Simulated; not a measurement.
# Neighbours in BiSb, shell by shell

BiSb (space group P6₃/mmc, No. 194), a = 5.302 Å and c = 6.387 Å. This is the relaxed structure, by PBEsol.

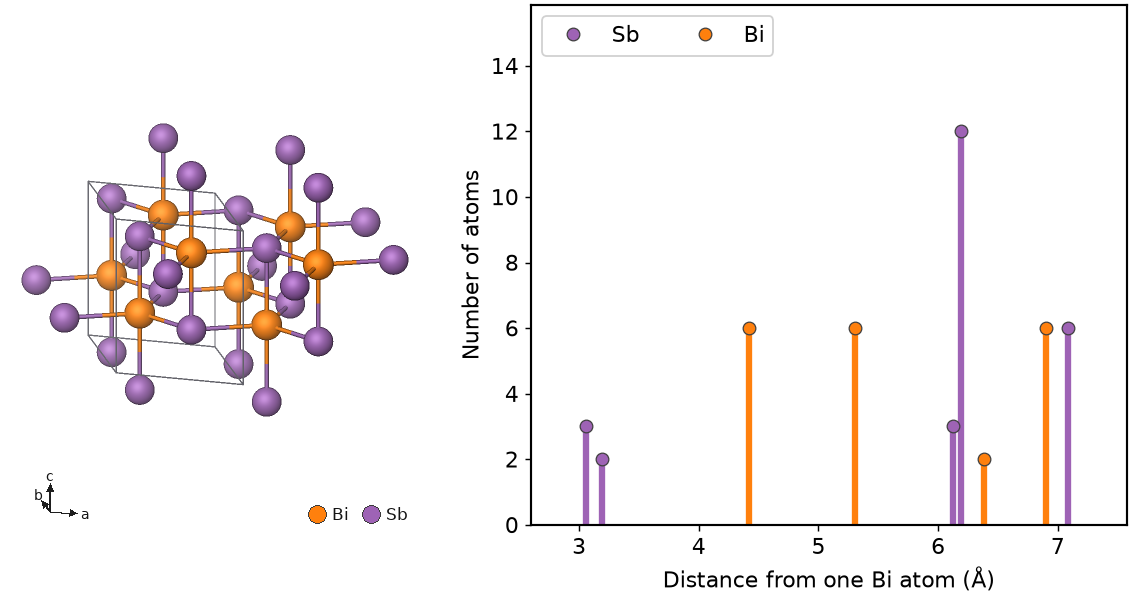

Counting outward from one Bi, the atoms come in shells: 3 Sb at 3.06 Å, 2 Sb at 3.19 Å, 6 Bi at 4.42 Å and 6 Bi at 5.30 Å. A pair distribution function has its peaks at these distances, each broadened by the atoms' motion. The nearest other Bi atoms lie 4.42 Å away, 1.45 times as far as the first shell.

| distance (Å) | element | atoms |
| --- | --- | --- |
| 3.061 | Sb | 3 |
| 3.194 | Sb | 2 |
| 4.424 | Bi | 6 |
| 5.302 | Bi | 6 |
| 6.122 | Sb | 3 |
| 6.190 | Sb | 12 |
| 6.387 | Bi | 2 |
| 6.905 | Bi | 6 |
| 7.083 | Sb | 6 |

The structure was constructed for the calculation and doesn't come from an experiment.

The run (cell relaxation, PBEsol, BiSb, 4 atoms, k-mesh 10×10×6, cutoff 420 eV) took 9.5 s on 4 threads of Intel Xeon 6975P-C (Granite Rapids), shared host.
